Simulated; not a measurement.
# Pt(111) with 4 layers of random Pt-Al, 2x2: scattering by chemical disorder, part 2 of 2

How strongly does chemical disorder scatter in Pt(111) with 4 layers of random Pt-Al, 2x2?

unnamed code; plane-wave DFT, PBE, PAW files; ballistic transport by layer matching (Landauer), zero bias; PAW set soft_1.

So far. Step 2 (With 4 alloy layers): Over the solved energies the transmission per spin lies between 3.09 and 3.28, out of 6.78 channels of the lead on average (up to 7.24).

## 3. With 8 alloy layers

System of this step: Pt(111) with 8 layers of random Pt-Al, 2x2. The cell holds 56 atoms: 52 Pt and 4 Al. Cell: a = 5.546 Å, b = 5.546 Å, c = 31.740 Å, α = 87.5°, β = 92.5°, γ = 120.0°. It derives from Pt. Regions: lead, 24 atoms (24 Pt); scattering region, 32 atoms (28 Pt and 4 Al). The structure is stacked along c, and the current runs across the ab planes.

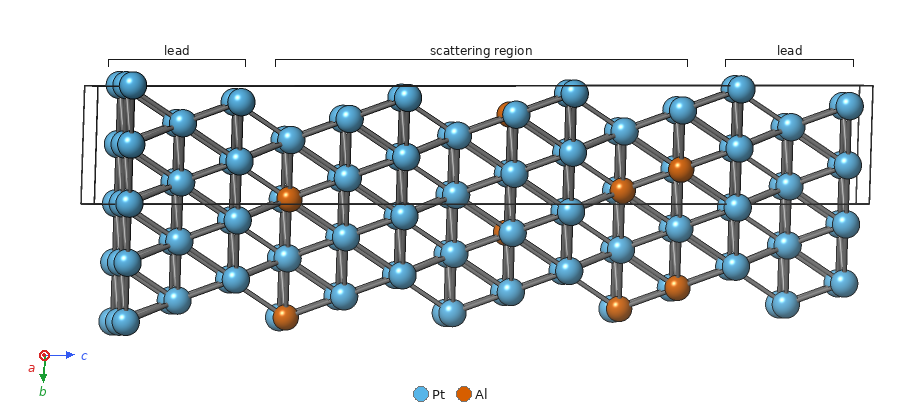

The cell of this step (platinum blue, aluminium orange). 1×2×1 cells are drawn. Some periodic images of atoms are drawn too.

input.yaml reads:

```yaml
crystal:
  lattice:
    - [5.5462627489, 0.0, 0.0]
    - [-2.7731313745, 4.8032044366, 0.0]
    - [-1.3865656872, 0.8005340728, 31.6995319999]
  atoms:
    - { symbol: Pt, position: [0.005952381, 0.994047619, 0.0357142857] }
    - { symbol: Pt, position: [0.005952381, 0.494047619, 0.0357142857] }
    - { symbol: Pt, position: [0.505952381, 0.994047619, 0.0357142857] }
    - { symbol: Pt, position: [0.505952381, 0.494047619, 0.0357142857] }
    - { symbol: Pt, position: [0.1845238095, 0.3154761905, 0.1071428571] }
    - { symbol: Pt, position: [0.1845238095, 0.8154761905, 0.1071428571] }
    - { symbol: Pt, position: [0.6845238095, 0.3154761905, 0.1071428571] }
    - { symbol: Pt, position: [0.6845238095, 0.8154761905, 0.1071428571] }
    - { symbol: Pt, position: [0.3630952381, 0.1369047619, 0.1785714286] }
    - { symbol: Pt, position: [0.3630952381, 0.6369047619, 0.1785714286] }
    - { symbol: Pt, position: [0.8630952381, 0.1369047619, 0.1785714286] }
    - { symbol: Pt, position: [0.8630952381, 0.6369047619, 0.1785714286] }
    - { symbol: Pt, position: [0.0416666667, 0.9583333333, 0.25] }
    - { symbol: Pt, position: [0.0416666667, 0.4583333333, 0.25] }
    - { symbol: Al, position: [0.5416666667, 0.9583333333, 0.25] }
    - { symbol: Pt, position: [0.5416666667, 0.4583333333, 0.25] }
    - { symbol: Pt, position: [0.2202380952, 0.2797619048, 0.3214285714] }
    - { symbol: Pt, position: [0.2202380952, 0.7797619048, 0.3214285714] }
    - { symbol: Pt, position: [0.7202380952, 0.2797619048, 0.3214285714] }
    - { symbol: Pt, position: [0.7202380952, 0.7797619048, 0.3214285714] }
    - { symbol: Pt, position: [0.3988095238, 0.1011904762, 0.3928571429] }
    - { symbol: Pt, position: [0.3988095238, 0.6011904762, 0.3928571429] }
    - { symbol: Pt, position: [0.8988095238, 0.1011904762, 0.3928571429] }
    - { symbol: Pt, position: [0.8988095238, 0.6011904762, 0.3928571429] }
    - { symbol: Pt, position: [0.0773809524, 0.9226190476, 0.4642857143] }
    - { symbol: Pt, position: [0.0773809524, 0.4226190476, 0.4642857143] }
    - { symbol: Pt, position: [0.5773809524, 0.9226190476, 0.4642857143] }
    - { symbol: Pt, position: [0.5773809524, 0.4226190476, 0.4642857143] }
    - { symbol: Al, position: [0.255952381, 0.244047619, 0.5357142857] }
    - { symbol: Pt, position: [0.255952381, 0.744047619, 0.5357142857] }
    - { symbol: Pt, position: [0.755952381, 0.244047619, 0.5357142857] }
    - { symbol: Pt, position: [0.755952381, 0.744047619, 0.5357142857] }
    - { symbol: Pt, position: [0.4345238095, 0.0654761905, 0.6071428571] }
    - { symbol: Pt, position: [0.4345238095, 0.5654761905, 0.6071428571] }
    - { symbol: Pt, position: [0.9345238095, 0.0654761905, 0.6071428571] }
    - { symbol: Pt, position: [0.9345238095, 0.5654761905, 0.6071428571] }
    - { symbol: Pt, position: [0.1130952381, 0.8869047619, 0.6785714286] }
    - { symbol: Pt, position: [0.1130952381, 0.3869047619, 0.6785714286] }
    - { symbol: Al, position: [0.6130952381, 0.8869047619, 0.6785714286] }
    - { symbol: Pt, position: [0.6130952381, 0.3869047619, 0.6785714286] }
    - { symbol: Pt, position: [0.2916666667, 0.2083333333, 0.75] }
    - { symbol: Pt, position: [0.2916666667, 0.7083333333, 0.75] }
    - { symbol: Pt, position: [0.7916666667, 0.2083333333, 0.75] }
    - { symbol: Al, position: [0.7916666667, 0.7083333333, 0.75] }
    - { symbol: Pt, position: [0.4702380952, 0.0297619048, 0.8214285714] }
    - { symbol: Pt, position: [0.4702380952, 0.5297619048, 0.8214285714] }
    - { symbol: Pt, position: [0.9702380952, 0.0297619048, 0.8214285714] }
    - { symbol: Pt, position: [0.9702380952, 0.5297619048, 0.8214285714] }
    - { symbol: Pt, position: [0.1488095238, 0.8511904762, 0.8928571429] }
    - { symbol: Pt, position: [0.1488095238, 0.3511904762, 0.8928571429] }
    - { symbol: Pt, position: [0.6488095238, 0.8511904762, 0.8928571429] }
    - { symbol: Pt, position: [0.6488095238, 0.3511904762, 0.8928571429] }
    - { symbol: Pt, position: [0.3273809524, 0.1726190476, 0.9642857143] }
    - { symbol: Pt, position: [0.3273809524, 0.6726190476, 0.9642857143] }
    - { symbol: Pt, position: [0.8273809524, 0.1726190476, 0.9642857143] }
    - { symbol: Pt, position: [0.8273809524, 0.6726190476, 0.9642857143] }
kpoints:
  mp_grid: { grid: [5, 5, 1] }
hamiltonian:
  xc: pbe
  pseudopotentials: { kind: paw, paw: { folder: soft_1 } }
scf:
  occupations: { method: fermi_dirac, width: 0.1 }
output:
  transmission:
    leads: [[0, 4]]
    kmesh: [10, 10]
    e_range: [-0.05, 0.05]
    de: 0.05
  write_potential: true
  write_density: true
  volumetric_format: npy
```

Command:

```sh
$ dft run input.yaml --threads 4 --pin off --max-ram 15360MiB --backend cpu --events-out ev --progress --plain --runs-dir out
```

Numbers of over 12 decimals in the logs are rounded to 6 here.

Log:

```text
[...]
Crystal: 56 atoms, lattice volume = 844.470 Å³
Basis set: ecut = 420 eV, 16521 PW (Γ)
Bands: 569, of which v1, the nominal top of the filled ones, is band 474 counted from 1 (473 counted from 0)
Symmetry: 2 space group operations
[...]
k-points: 9 of 25 (time reversal used)
[...]
SCF iter   1: F=—  HF=-653466.448715 eV  |F-HF|=—  |Δ(HF+E_count)|=         —  Δρ=9.03e-2  dr2=1.60e2  ethr=3.10e-3  ⟨swp⟩=4.7  Hψ=15523  notcnv=0  defer=183
[...]
SCF iter  11: F=-653445.311786 eV  HF=-653445.311786 eV  |F-HF|=3.61e-8  |Δ(HF+E_count)|=   1.35e-8  Δρ=5.76e-7  dr2=3.75e-8  ethr=1.05e-11  ⟨swp⟩=8.0  Hψ=15981  notcnv=0
SCF 1 converged in 11 iterations: F = -653445.311786 eV  dr2 = 3.75e-8
[...]
transmission: 178 of 1767 steps passed
transmission: 354 of 1767 steps passed
[...]
transmission: 1767 of 1767 steps passed
SCF converged after 11 iterations
Free energy (F): -653445.311786 eV
[...]
Internal energy: -653442.757101 eV  (E = F + TS)
E sigma→0 (E₀):  -653444.034444 eV
Entropy (-TS):   -2.554686 eV (-45.619 meV/atom)
Fermi energy:    22.369694 eV
[...]
--- Band table (eV; the first three rows and the last of 9) ---
  k-point 0: bands = [... 470 lower, 22.5611, 22.5685, 22.5856, 22.6058, 22.6080, 22.6095, 22.6379, 22.6493, ... 91 higher]
  k-point 1: bands = [... 470 lower, 22.3500, 22.3662, 22.3846, 22.4094, 22.4463, 22.4612, 22.4948, 22.5127, ... 91 higher]
  k-point 2: bands = [... 470 lower, 22.3264, 22.3560, 22.3820, 22.4326, 22.4431, 22.4544, 22.4760, 22.4928, ... 91 higher]
  k-point 8: bands = [... 470 lower, 22.3267, 22.3635, 22.3995, 22.4319, 22.4642, 22.4662, 22.4782, 22.4982, ... 91 higher]
--- Transmission ---
  basis      : 241 plane waves across, 57 finite elements along
  points     : 31, standing for a mesh of 10 x 10
[...]
channels       : 6.890000e0 a spin
[...]
junction   : crystal 0 to crystal 0, 0.70 to 30.13 Å
    transmission   : 3.103800e0 a spin
[...]
```

It took 5.8 min on 4 threads of Intel Xeon Platinum 8488C (Sapphire Rapids), shared host; peak memory 8.6 GiB; 22 min of CPU time.

Numbers from this step:

```yaml
free_energy: -653445.3118 eV
energy_at_zero_smearing: -653444.0344 eV
fermi_energy: 22.37 eV
transmission_per_spin_nearest_the_fermi_level: 3.104
step_of_the_lead_s_potential: 31.3 meV
```

Per spin. Transmission, zone mean against energy, zero at the Fermi level:

```tsv
energy (eV)	transmission, zone mean
-0.0500	3.10
0.0000	3.10
0.0500	2.99
```

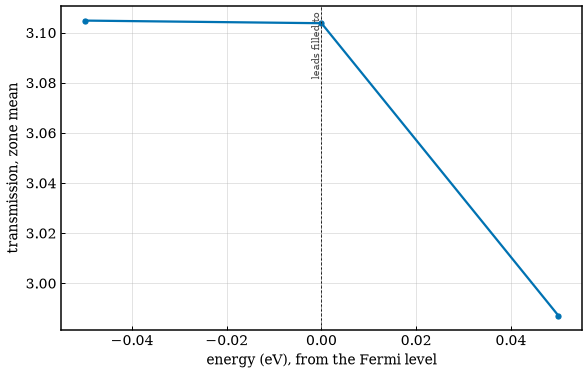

Transmission, zone mean, plotted against energy.

Over the solved energies the transmission per spin lies between 2.99 and 3.10, out of 6.73 channels of the lead on average (up to 7.04). The log calls the step of a lead's potential too much.

## 4. With 12 alloy layers

System of this step: Pt(111) with 12 layers of random Pt-Al, 2x2. The cell holds 72 atoms: 66 Pt and 6 Al. Its edges and angles: a = 5.546 Å, b = 5.546 Å, c = 40.757 Å, α = 90.0°, β = 90.0°, γ = 120.0°. It derives from Pt. Regions: lead, 24 atoms (24 Pt); scattering region, 48 atoms (42 Pt and 6 Al). The structure is stacked along c, and the current runs across the ab planes.

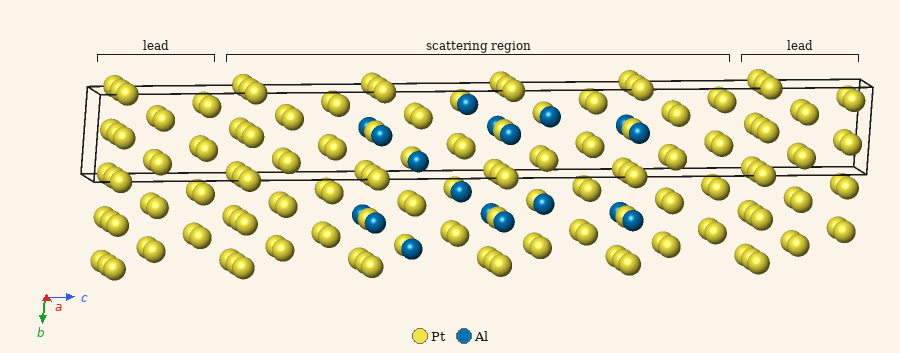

The cell of this step (platinum yellow, aluminium blue). 1×2×1 cells are drawn. Some periodic images of atoms are drawn too.

input.yaml reads:

```yaml
crystal:
  lattice:
    - [5.5462627489, 0.0, 0.0]
    - [-2.7731313745, 4.8032044366, 0.0]
    - [0.0, 0.0, 40.7565411427]
  atoms:
    - { symbol: Pt, position: [0.0, 0.0, 0.0277777778] }
    - { symbol: Pt, position: [0.0, 0.5, 0.0277777778] }
    - { symbol: Pt, position: [0.5, 0.0, 0.0277777778] }
    - { symbol: Pt, position: [0.5, 0.5, 0.0277777778] }
    - { symbol: Pt, position: [0.1666666667, 0.3333333333, 0.0833333333] }
    - { symbol: Pt, position: [0.1666666667, 0.8333333333, 0.0833333333] }
    - { symbol: Pt, position: [0.6666666667, 0.3333333333, 0.0833333333] }
    - { symbol: Pt, position: [0.6666666667, 0.8333333333, 0.0833333333] }
    - { symbol: Pt, position: [0.3333333333, 0.1666666667, 0.1388888889] }
    - { symbol: Pt, position: [0.3333333333, 0.6666666667, 0.1388888889] }
    - { symbol: Pt, position: [0.8333333333, 0.1666666667, 0.1388888889] }
    - { symbol: Pt, position: [0.8333333333, 0.6666666667, 0.1388888889] }
    - { symbol: Pt, position: [0.0, 0.0, 0.1944444444] }
    - { symbol: Pt, position: [0.0, 0.5, 0.1944444444] }
    - { symbol: Pt, position: [0.5, 0.0, 0.1944444444] }
    - { symbol: Pt, position: [0.5, 0.5, 0.1944444444] }
    - { symbol: Pt, position: [0.1666666667, 0.3333333333, 0.25] }
    - { symbol: Pt, position: [0.1666666667, 0.8333333333, 0.25] }
    - { symbol: Pt, position: [0.6666666667, 0.3333333333, 0.25] }
    - { symbol: Pt, position: [0.6666666667, 0.8333333333, 0.25] }
    - { symbol: Pt, position: [0.3333333333, 0.1666666667, 0.3055555556] }
    - { symbol: Pt, position: [0.3333333333, 0.6666666667, 0.3055555556] }
    - { symbol: Pt, position: [0.8333333333, 0.1666666667, 0.3055555556] }
    - { symbol: Pt, position: [0.8333333333, 0.6666666667, 0.3055555556] }
    - { symbol: Pt, position: [0.0, 0.0, 0.3611111111] }
    - { symbol: Al, position: [0.0, 0.5, 0.3611111111] }
    - { symbol: Pt, position: [0.5, 0.0, 0.3611111111] }
    - { symbol: Pt, position: [0.5, 0.5, 0.3611111111] }
    - { symbol: Pt, position: [0.1666666667, 0.3333333333, 0.4166666667] }
    - { symbol: Pt, position: [0.1666666667, 0.8333333333, 0.4166666667] }
    - { symbol: Pt, position: [0.6666666667, 0.3333333333, 0.4166666667] }
    - { symbol: Al, position: [0.6666666667, 0.8333333333, 0.4166666667] }
    - { symbol: Pt, position: [0.3333333333, 0.1666666667, 0.4722222222] }
    - { symbol: Pt, position: [0.3333333333, 0.6666666667, 0.4722222222] }
    - { symbol: Al, position: [0.8333333333, 0.1666666667, 0.4722222222] }
    - { symbol: Pt, position: [0.8333333333, 0.6666666667, 0.4722222222] }
    - { symbol: Pt, position: [0.0, 0.0, 0.5277777778] }
    - { symbol: Al, position: [0.0, 0.5, 0.5277777778] }
    - { symbol: Pt, position: [0.5, 0.0, 0.5277777778] }
    - { symbol: Pt, position: [0.5, 0.5, 0.5277777778] }
    - { symbol: Pt, position: [0.1666666667, 0.3333333333, 0.5833333333] }
    - { symbol: Pt, position: [0.1666666667, 0.8333333333, 0.5833333333] }
    - { symbol: Al, position: [0.6666666667, 0.3333333333, 0.5833333333] }
    - { symbol: Pt, position: [0.6666666667, 0.8333333333, 0.5833333333] }
    - { symbol: Pt, position: [0.3333333333, 0.1666666667, 0.6388888889] }
    - { symbol: Pt, position: [0.3333333333, 0.6666666667, 0.6388888889] }
    - { symbol: Pt, position: [0.8333333333, 0.1666666667, 0.6388888889] }
    - { symbol: Pt, position: [0.8333333333, 0.6666666667, 0.6388888889] }
    - { symbol: Pt, position: [0.0, 0.0, 0.6944444444] }
    - { symbol: Al, position: [0.0, 0.5, 0.6944444444] }
    - { symbol: Pt, position: [0.5, 0.0, 0.6944444444] }
    - { symbol: Pt, position: [0.5, 0.5, 0.6944444444] }
    - { symbol: Pt, position: [0.1666666667, 0.3333333333, 0.75] }
    - { symbol: Pt, position: [0.1666666667, 0.8333333333, 0.75] }
    - { symbol: Pt, position: [0.6666666667, 0.3333333333, 0.75] }
    - { symbol: Pt, position: [0.6666666667, 0.8333333333, 0.75] }
    - { symbol: Pt, position: [0.3333333333, 0.1666666667, 0.8055555556] }
    - { symbol: Pt, position: [0.3333333333, 0.6666666667, 0.8055555556] }
    - { symbol: Pt, position: [0.8333333333, 0.1666666667, 0.8055555556] }
    - { symbol: Pt, position: [0.8333333333, 0.6666666667, 0.8055555556] }
    - { symbol: Pt, position: [0.0, 0.0, 0.8611111111] }
    - { symbol: Pt, position: [0.0, 0.5, 0.8611111111] }
    - { symbol: Pt, position: [0.5, 0.0, 0.8611111111] }
    - { symbol: Pt, position: [0.5, 0.5, 0.8611111111] }
    - { symbol: Pt, position: [0.1666666667, 0.3333333333, 0.9166666667] }
    - { symbol: Pt, position: [0.1666666667, 0.8333333333, 0.9166666667] }
    - { symbol: Pt, position: [0.6666666667, 0.3333333333, 0.9166666667] }
    - { symbol: Pt, position: [0.6666666667, 0.8333333333, 0.9166666667] }
    - { symbol: Pt, position: [0.3333333333, 0.1666666667, 0.9722222222] }
    - { symbol: Pt, position: [0.3333333333, 0.6666666667, 0.9722222222] }
    - { symbol: Pt, position: [0.8333333333, 0.1666666667, 0.9722222222] }
    - { symbol: Pt, position: [0.8333333333, 0.6666666667, 0.9722222222] }
kpoints:
  mp_grid: { grid: [5, 5, 1] }
hamiltonian:
  xc: pbe
  pseudopotentials: { kind: paw, paw: { folder: soft_1 } }
scf:
  occupations: { method: fermi_dirac, width: 0.1 }
output:
  transmission:
    leads: [[0, 4]]
    kmesh: [10, 10]
    e_range: [-0.05, 0.05]
    de: 0.05
  write_potential: true
  write_density: true
  volumetric_format: npy
```

Log:

```text
[...]
Crystal: 72 atoms, lattice volume = 1085.747 Å³
Basis set: ecut = 420 eV, 21305 PW (Γ)
Bands: 724, of which v1, the nominal top of the filled ones, is band 603 counted from 1 (602 counted from 0)
Symmetry: 1 space group operations
[...]
k-points: 13 of 25 (time reversal used)
[...]
SCF iter   1: F=—  HF=-829897.548052 eV  |F-HF|=—  |Δ(HF+E_count)|=         —  Δρ=9.01e-2  dr2=4.85e2  ethr=3.10e-3  ⟨swp⟩=4.5  Hψ=28482  notcnv=0  defer=314
[...]
SCF iter  12: F=-829870.529820 eV  HF=-829870.529820 eV  |F-HF|=8.27e-9  |Δ(HF+E_count)|=   1.51e-9  Δρ=1.97e-7  dr2=8.39e-9  ethr=8.29e-12  ⟨swp⟩=7.3  Hψ=21184  notcnv=0
SCF 1 converged in 12 iterations: F = -829870.529820 eV  dr2 = 8.39e-9
[...]
transmission: 381 of 3796 steps passed
transmission: 761 of 3796 steps passed
[...]
transmission: 3796 of 3796 steps passed
SCF converged after 12 iterations
Free energy (F): -829870.529820 eV
[...]
Internal energy: -829867.354922 eV  (E = F + TS)
E sigma→0 (E₀):  -829868.942371 eV
Entropy (-TS):   -3.174898 eV (-44.096 meV/atom)
Fermi energy:    22.199370 eV
[...]
--- Band table (eV; the first three rows and the last of 13) ---
  k-point 0: bands = [... 599 lower, 22.3967, 22.3988, 22.4202, 22.4401, 22.4407, 22.4558, 22.4760, 22.4925, ... 117 higher]
  k-point 1: bands = [... 599 lower, 22.1548, 22.1716, 22.1878, 22.1927, 22.2164, 22.2370, 22.2419, 22.2776, ... 117 higher]
  k-point 2: bands = [... 599 lower, 22.1740, 22.1939, 22.2310, 22.2476, 22.2589, 22.2746, 22.2902, 22.3033, ... 117 higher]
  k-point 12: bands = [... 599 lower, 22.0843, 22.0919, 22.1050, 22.1241, 22.1427, 22.1603, 22.2043, 22.2212, ... 117 higher]
--- Transmission ---
  basis      : 241 plane waves across, 73 finite elements along
  points     : 52, standing for a mesh of 10 x 10
[...]
channels       : 6.890000e0 a spin
[...]
junction   : crystal 0 to crystal 0, 1.57 to 40.06 Å
    transmission   : 1.900998e0 a spin
[...]
```

Wall time 15 min (4 threads); peak memory 8 GiB.

Numbers from this step:

| Quantity | Value |
| --- | --- |
| free energy | -829870.5298 eV |
| energy at zero smearing | -829868.9424 eV |
| Fermi energy | 22.20 eV |
| transmission per spin nearest the Fermi level | 1.901 |
| step of the lead's potential | 5 meV |

Per spin. Transmission, zone mean against energy, zero at the Fermi level:

```tsv
energy (eV)	transmission, zone mean
-0.0500	1.93
0.0000	1.90
0.0500	1.82
```

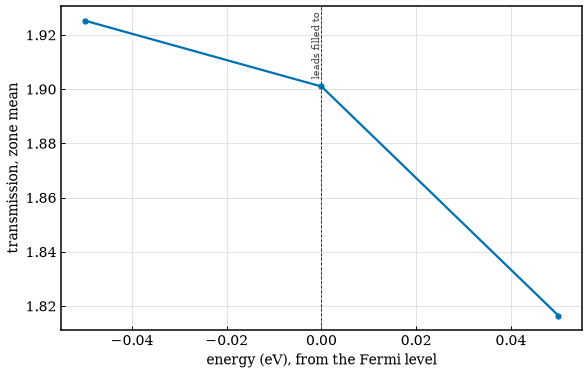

Transmission, zone mean against energy.

Over the solved energies the transmission per spin lies between 1.82 and 1.93, out of 6.71 channels of the lead on average (up to 7.04).

## 5. The fit

This step: plane-wave DFT, PBE, PAW files; ballistic transport by layer matching (Landauer), zero bias; residual resistivity from the slope of the area resistance, atoms on the host's lattice; PAW set soft_1.

This step gave:

* resistivity: 41.25 µΩ cm
* intercept: 0.08456 fΩ m²
* scatter about the fit: 0.1561 fΩ m²

Resistance, by row:

```tsv
run	length (Å)	T	channels N	RA (fΩ m²)
n4	9.057	3.196	6.78	0.5686
n8	18.11	3.065	6.733	0.611
n12	27.17	1.881	6.713	1.316
```

Area resistance against length of the alloy:

```tsv
length of the alloy (Å)	area resistance (fΩ m²)
9.06	0.569
18.11	0.611
27.17	1.32
```

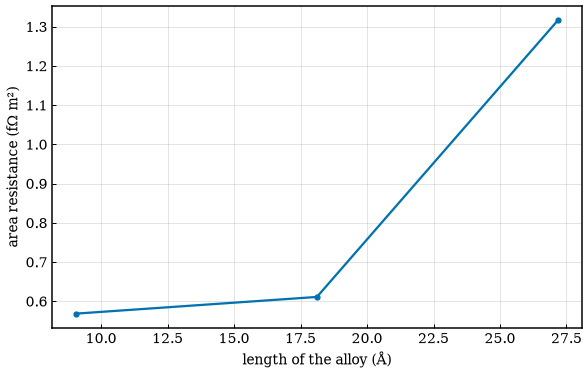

Area resistance, plotted against length of the alloy.

The area resistance goes from 0.57 to 1.3 fΩ m² between 9.1 and 27.2 Å, a slope of 41 µΩ cm.

By hand from the end points: (1.316 − 0.5686) fΩ m² / (27.17 − 9.06) Å = 41 µΩ cm, since 1 fΩ m² per Å is 1000 µΩ cm.

## 6. What came out

* resistivity from the slope: 41.3 µΩ cm
* area resistance over 9.06 Å: 0.569 fΩ m²
* area resistance over 18.1 Å: 0.611 fΩ m²
* area resistance over 27.2 Å: 1.32 fΩ m²

**Reading.** The slope gives 41 µΩ cm. The points scatter by 0.16 fΩ m² about the line, with one random draw a length in a 2x2 cell, so the slope is a rough value. Read with a model of isotropic scattering on a spherical Fermi surface and the lead's 2.0×10¹⁵ S/m², this slope means a mean free path near 9.3 Å; over these lengths the model's slope is within 3 % of its bulk resistivity. The draw over the shortest length came out nearly ordered, with 8 symmetry operations, so that point is a poor sample of a random alloy. The atoms sit on the host's lattice, so scattering by size misfit is left out. Spin-orbit coupling is left out, which matters for Pt. A lead's potential steps by up to 31 meV from period to period, which the log calls too much, so longer leads could move the result.

[Logs are printed without paths, hosts, clocks, repeated set-up lines and the standing remarks that a program may print on its own settings, such as how far it seeks lower states.]

[Hosts, paths, dates, database ids (printed as entryN), source tags and the programs' standing remarks are cut or masked in the printed files.]
